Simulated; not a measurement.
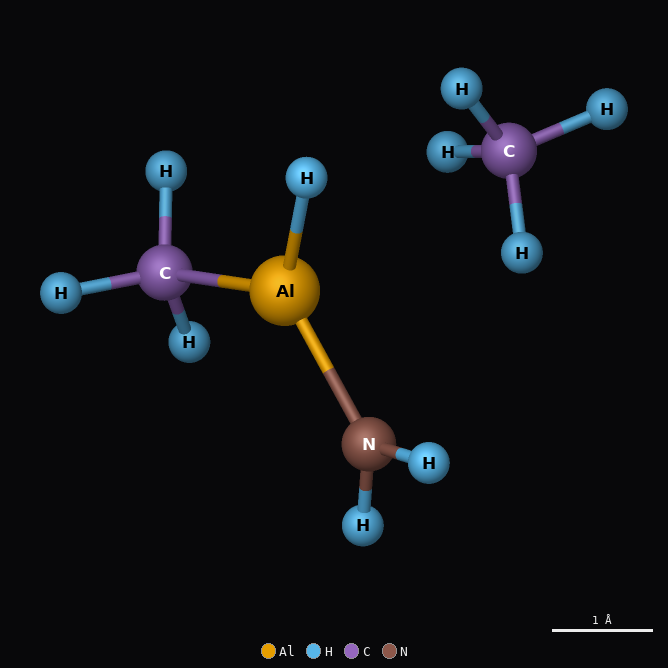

Rendered structure (ball-and-stick style).

Computed geometry: PBE0-D4/def2-TZVP optimisation.

Description:

The species is C₂H₁₀AlN. Judged by distances it falls into 2 fragments: CH6AlN, CH4. This geometry has C1 symmetry. Coordination: 1 Al trigonal planar; 2 C tetrahedral; 1 N trigonal planar.

Time and hardware: the PBE0-D4/def2-TZVP run behind this (14 atoms in its input) took 3.7 min of wall time on 4 threads of AMD EPYC. The host was shared, so the time is rough. The program was a development build.
